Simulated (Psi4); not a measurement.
# Run report: SiHCl₃, single-point calculation

The run: single-point calculation of SiHCl₃, multiplicity 3. Method and program: CCSD/def2-SVPD, UHF (Psi4 1.11).

The run did not end well. The geometry is that of the parent species in another charge or spin state. The geometry comes from this level: PBE0-D4/def2-TZVP.

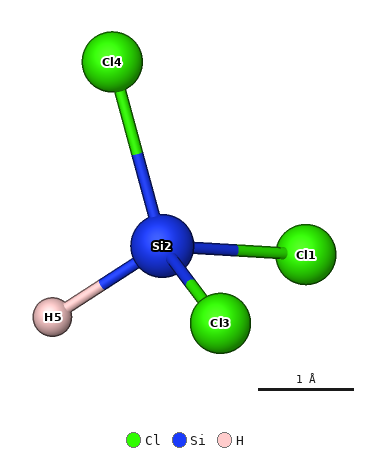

Figure 1. The input geometry (ball-and-stick view, seen at a tilt; atoms are numbered from 1 in the order of the input). Bond lengths as drawn: Cl–Si 2.03 Å and H–Si 1.47 Å.

What the run reported:

```json
{"quantity": "outcome", "value": "not converged"}
{"quantity": "hardware", "value": "1 thread of Intel Xeon (Granite Rapids), 32 GiB of memory available, shared host"}
{"quantity": "wall time", "value": "16 s"}
{"quantity": "peak memory", "value": "0.49 GiB"}
```

Diagnosis:

The run did not converge: “Could not converge SCF iterations in 100 iterations.” Its last values are not results.

Input (calc.inp):
```
memory 2200 MB

molecule {
  0 3
  Cl     1.690930    -0.571430     0.891880
  Si    -0.081300    -0.012690     0.075440
  Cl     0.017700     1.933700    -0.491290
  Cl    -0.476020    -1.170520    -1.544190
  H     -1.151310    -0.179060     1.068150
  units angstrom
  symmetry c1
  no_reorient
  no_com
}

set {
  basis           def2-SVPD
  reference       uhf
  puream          true
  e_convergence   1e-09
  d_convergence   1e-08
  scf_type        pk
  num_frozen_docc 20
  maxiter         100
}

e, wfn = energy('ccsd', return_wfn=True)
print_variables()
```

Launched with:
```bash
psi4 calc.inp calc.out -n 1
```

What the program printed:
```
Psi4 1.11 release

   => Loading Basis Set <=

    Name: DEF2-SVPD
    Role: ORBITAL
    Keyword: BASIS

         ---------------------------------------------------------
                                   SCF
                              UHF Reference
                        1 Threads,   2098 MiB Core
         ---------------------------------------------------------

  ==> Geometry <==

    Molecular point group: c1
    Full point group: C1

    Geometry (in Angstrom), charge = 0, multiplicity = 3:

       Center              X                  Y                   Z               Mass
    ------------   -----------------  -----------------  -----------------  -----------------
         CL           1.690930000000    -0.571430000000     0.891880000000    34.968852682000
         SI          -0.081300000000    -0.012690000000     0.075440000000    27.976926534650
         CL           0.017700000000     1.933700000000    -0.491290000000    34.968852682000
         CL          -0.476020000000    -1.170520000000    -1.544190000000    34.968852682000
         H           -1.151310000000    -0.179060000000     1.068150000000     1.007825032230

  Running in c1 symmetry.

  Rotational constants: A =      0.07382  B =      0.07381  C =      0.04387 [cm^-1]
  Rotational constants: A =   2212.93682  B =   2212.82811  C =   1315.19335 [MHz]
  Nuclear repulsion =  338.990847764318517

  Charge       = 0
  Multiplicity = 3
  Electrons    = 66
  Nalpha       = 34
  Nbeta        = 32

  ==> Algorithm <==

  SCF Algorithm Type is PK.
  DIIS enabled.
  MOM disabled.
  Fractional occupation disabled.
  Guess Type is SAD.
  Energy threshold   = 1.00e-09
  Density threshold  = 1.00e-08
  Integral threshold = 1.00e-12

  ==> Primary Basis <==

  Basis Set: DEF2-SVPD
    Blend: DEF2-SVPD
    Number of shells: 47
    Number of basis functions: 113
    Number of Cartesian functions: 121
    Spherical Harmonics?: true
    Max angular momentum: 2

  ==> Integral Setup <==

  Using in-core PK algorithm.
   Calculation information:
      Number of atoms:                   5
      Number of AO shells:              47
      Number of primitives:             89
      Number of atomic orbitals:       121
      Number of basis functions:       113

      Integral cutoff                 1.00e-12
      Number of threads:                 1

  Performing in-core PK
  Using 41492922 doubles for integral storage.
  We computed 579452 shell quartets total.
  Whereas there are 636756 unique shell quartets.

  ==> DiskJK: Disk-Based J/K Matrices <==

    J tasked:                  Yes
    K tasked:                  Yes
    wK tasked:                  No
    Memory [MiB]:             1573
    Schwarz Cutoff:          1E-12

  Minimum eigenvalue in the overlap matrix is 4.7700733707E-04.
  Reciprocal condition number of the overlap matrix is 6.5150180808E-05.
    Using symmetric orthogonalization.

  ==> Pre-Iterations <==

  SCF Guess: Superposition of Atomic Densities via on-the-fly atomic UHF (no occupation information).

   -------------------------
    Irrep   Nso     Nmo
   -------------------------
     A        113     113
   -------------------------
    Total     113     113
   -------------------------

  ==> Iterations <==

                        Total Energy        Delta E     RMS |[F,P]|

   @UHF iter SAD: -1667.61581065611722   -1.66762e+03   0.00000e+00
   @UHF iter   1: -1667.26187741174317    3.53933e-01   2.22000e-03 DIIS/ADIIS
   @UHF iter   2: -1667.30211048026376   -4.02331e-02   1.20735e-03 DIIS/ADIIS
   @UHF iter   3: -1667.31501317683092   -1.29027e-02   3.31944e-04 DIIS/ADIIS
   @UHF iter   4: -1667.31748583638023   -2.47266e-03   1.40134e-04 DIIS/ADIIS
   @UHF iter   5: -1667.31831375118281   -8.27915e-04   8.92039e-05 DIIS
   @UHF iter   6: -1667.31892598997342   -6.12239e-04   7.58739e-05 DIIS
   @UHF iter   7: -1667.31941903452775   -4.93045e-04   7.79705e-05 DIIS
   @UHF iter   8: -1667.31908087880424    3.38156e-04   7.57552e-05 DIIS
   @UHF iter   9: -1667.31717787575849    1.90300e-03   6.56906e-05 DIIS
[... 81 lines of further cycles ...]
   @UHF iter  91: -1667.31771763166012   -1.56227e-04   1.05816e-04 DIIS/ADIIS
   @UHF iter  92: -1667.31759447358581    1.23158e-04   1.05102e-04 DIIS/ADIIS
   @UHF iter  93: -1667.31584535483921    1.74912e-03   7.15529e-05 DIIS
   @UHF iter  94: -1667.31608423589546   -2.38881e-04   7.47854e-05 DIIS
   @UHF iter  95: -1667.31626527341132   -1.81038e-04   5.17547e-05 DIIS
   @UHF iter  96: -1667.31769863884210   -1.43337e-03   6.36681e-05 DIIS
   @UHF iter  97: -1667.31636467829367    1.33396e-03   6.90981e-05 DIIS
   @UHF iter  98: -1667.31391272256519    2.45196e-03   1.45541e-04 DIIS/ADIIS
   @UHF iter  99: -1667.31561972398458   -1.70700e-03   1.13994e-04 DIIS/ADIIS
   @UHF iter 100: -1667.31546217804794    1.57546e-04   1.05696e-04 DIIS/ADIIS

PsiException: Could not converge SCF iterations in 100 iterations.

  Failed to converge.

psi4.driver.p4util.exceptions.SCFConvergenceError: Could not converge SCF iterations in 100 iterations.

Printing out the relevant lines from the Psithon --> Python processed input file:
    core.set_global_option("E_CONVERGENCE", 1e-09)
    core.set_global_option("D_CONVERGENCE", 1e-08)
    core.set_global_option("SCF_TYPE", "pk")
    core.set_global_option("NUM_FROZEN_DOCC", 20)
    core.set_global_option("MAXITER", 100)
--> e, wfn = energy('ccsd', return_wfn=True)
    print_variables()

!-------------------------------------------------------!
!                                                       !
!  Could not converge SCF iterations in 100 iterations. !
!                                                       !
!-------------------------------------------------------!

    Psi4 run time: 0:00:15.29
```
